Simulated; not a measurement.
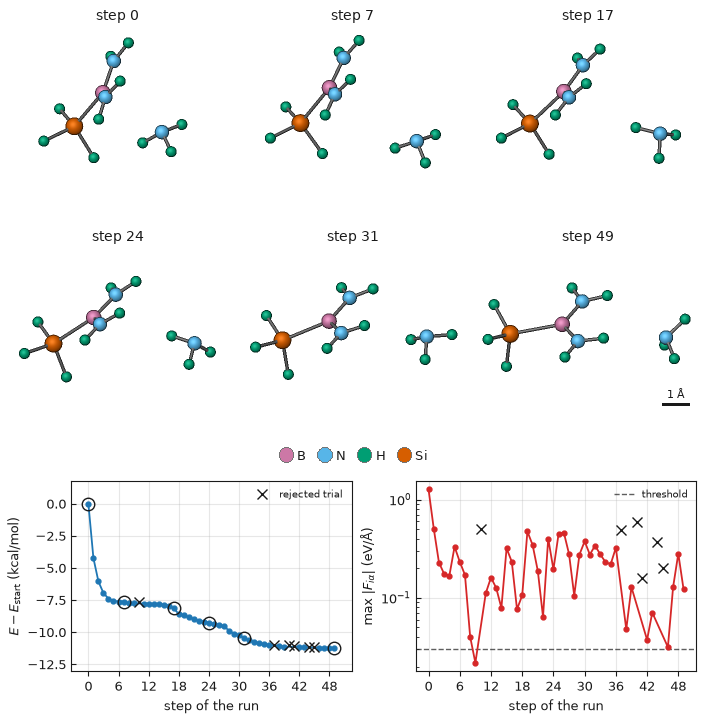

Frames of a relaxation of BSiN3H10, marked on the history of the run. Style: ball-and-stick. Shown at a tilt.

The run was meant to prepare an end point of a later path (reaction) calculation, from a guessed geometry; whether the relaxed structure still is that end point isn't judged here.

Method: RHF/def2-SVP.

Input file:
```yaml
crystal:
  periodic: [false, false, false]
  atoms:
    - { symbol: B, position_ang: [-0.188868, 0.625302, -0.420122] }
    - { symbol: "N", position_ang: [-0.051483, -0.257297, 2.194975] }
    - { symbol: H, position_ang: [-0.724695, -0.84745, 2.653167] }
    - { symbol: H, position_ang: [0.80706, -0.324439, 2.71523] }
    - { symbol: "N", position_ang: [1.127621, 0.232831, -0.77646] }
    - { symbol: H, position_ang: [1.336986, -0.69123, -1.094757] }
    - { symbol: H, position_ang: [1.938848, 0.73712, -0.494516] }
    - { symbol: "N", position_ang: [-1.313219, -0.15011, -0.807795] }
    - { symbol: H, position_ang: [-1.233017, -1.084611, -1.154682] }
    - { symbol: H, position_ang: [-2.25442, 0.125639, -0.634486] }
    - { symbol: Si, position_ang: [-0.531379, 2.457851, 0.27075] }
    - { symbol: H, position_ang: [-1.910174, 2.915023, -0.076912] }
    - { symbol: H, position_ang: [-0.426566, 2.611424, 1.75067] }
    - { symbol: H, position_ang: [0.408109, 3.47508, -0.285694] }
    - { symbol: H, position_ang: [-0.378604, 0.711367, 2.287531] }
basis:
  gaussian: { orbitals: def2-SVP }
hamiltonian:
  xc: hf
relax:
  f_tol: 0.03
  max_steps: 50
```

Launched with:
```bash
dft run input.yaml --threads 2 --pin off --max-ram 3072MiB --backend cpu --events-out ev --progress --plain --runs-dir out
```

### What happens along the run?

The relaxation stopped without meeting its thresholds, so the last structure isn't shown to be converged. It used up its limit of 50 steps. After 43 accepted moves (49 points after the start) the energy has fallen by 11.3 kcal/mol. Largest force component: 1.3 eV/Å at the start, 0.12 eV/Å at the end. The line search rejected the trial steps at points 10, 37, 40, 41, 44, 45 of the run, counted from 0. The forces were under the threshold at step 9 (counted from 0), but the run went on from there. The largest moves after the best rigid fit, 2.23 Å, are those of H3 and H13. Largest moves by element: H 2.23 Å, N 1.66 Å, Si 1.40 Å, B 0.73 Å. Near-neighbour distances that change, for instance: B1–Si11 1.988 → 2.058 Å, N2–H15 1.027 → 1.008 Å, B1–N5 1.419 → 1.410 Å. Among the angles between lasting bonds that change: B1–Si11–H13 115.3° → 111.5°. The run took 87 s on 2 threads of Intel(R) Xeon(R) CPU @ 2.80GHz (Skylake/Cascade Lake) (shared host), peak memory 0.3 GiB. From step 0 to 7: H4 moves most (0.86 Å), energy −7.61 kcal/mol. From step 7 to 17: H15 moves most (0.83 Å), energy −0.53 kcal/mol. From step 17 to 24: H4 moves most (0.58 Å), energy −1.11 kcal/mol. From step 24 to 31: H3 moves most (0.99 Å), energy −1.20 kcal/mol. From step 31 to 49: H3 moves most (0.96 Å), energy −0.80 kcal/mol.

```json
{"step": "0", "E − E(0), kcal/mol": "0.00", "largest force component, eV/Å": "1.2668", "note": ""}
{"step": "1", "E − E(0), kcal/mol": "-4.22", "largest force component, eV/Å": "0.5066", "note": ""}
{"step": "2", "E − E(0), kcal/mol": "-6.04", "largest force component, eV/Å": "0.2286", "note": ""}
{"step": "3", "E − E(0), kcal/mol": "-6.94", "largest force component, eV/Å": "0.1750", "note": ""}
{"step": "4", "E − E(0), kcal/mol": "-7.38", "largest force component, eV/Å": "0.1678", "note": ""}
{"step": "5", "E − E(0), kcal/mol": "-7.54", "largest force component, eV/Å": "0.3312", "note": ""}
{"step": "6", "E − E(0), kcal/mol": "-7.61", "largest force component, eV/Å": "0.2327", "note": ""}
{"step": "7", "E − E(0), kcal/mol": "-7.61", "largest force component, eV/Å": "0.1710", "note": ""}
{"step": "8", "E − E(0), kcal/mol": "-7.72", "largest force component, eV/Å": "0.0401", "note": ""}
{"step": "9", "E − E(0), kcal/mol": "-7.74", "largest force component, eV/Å": "0.0218", "note": ""}
{"step": "10", "E − E(0), kcal/mol": "-7.66", "largest force component, eV/Å": "0.5057", "note": "rejected"}
{"step": "12", "E − E(0), kcal/mol": "-7.77", "largest force component, eV/Å": "0.1607", "note": ""}
{"step": "14", "E − E(0), kcal/mol": "-7.82", "largest force component, eV/Å": "0.0790", "note": ""}
{"step": "16", "E − E(0), kcal/mol": "-7.93", "largest force component, eV/Å": "0.2327", "note": ""}
{"step": "18", "E − E(0), kcal/mol": "-8.58", "largest force component, eV/Å": "0.1056", "note": ""}
{"step": "20", "E − E(0), kcal/mol": "-8.80", "largest force component, eV/Å": "0.3450", "note": ""}
{"step": "22", "E − E(0), kcal/mol": "-9.11", "largest force component, eV/Å": "0.0641", "note": ""}
{"step": "24", "E − E(0), kcal/mol": "-9.24", "largest force component, eV/Å": "0.1945", "note": ""}
{"step": "26", "E − E(0), kcal/mol": "-9.40", "largest force component, eV/Å": "0.4615", "note": ""}
{"step": "28", "E − E(0), kcal/mol": "-9.87", "largest force component, eV/Å": "0.1053", "note": ""}
{"step": "31", "E − E(0), kcal/mol": "-10.45", "largest force component, eV/Å": "0.2756", "note": ""}
{"step": "33", "E − E(0), kcal/mol": "-10.75", "largest force component, eV/Å": "0.2773", "note": ""}
{"step": "35", "E − E(0), kcal/mol": "-10.93", "largest force component, eV/Å": "0.2194", "note": ""}
{"step": "37", "E − E(0), kcal/mol": "-10.95", "largest force component, eV/Å": "0.4870", "note": "rejected"}
{"step": "39", "E − E(0), kcal/mol": "-11.11", "largest force component, eV/Å": "0.1282", "note": ""}
{"step": "41", "E − E(0), kcal/mol": "-11.08", "largest force component, eV/Å": "0.1604", "note": "rejected"}
{"step": "43", "E − E(0), kcal/mol": "-11.17", "largest force component, eV/Å": "0.0708", "note": ""}
{"step": "45", "E − E(0), kcal/mol": "-11.11", "largest force component, eV/Å": "0.2017", "note": "rejected"}
{"step": "47", "E − E(0), kcal/mol": "-11.22", "largest force component, eV/Å": "0.1284", "note": ""}
{"step": "49", "E − E(0), kcal/mol": "-11.25", "largest force component, eV/Å": "0.1233", "note": ""}
```

Limits of the set-up: Hartree-Fock leaves out electron correlation.
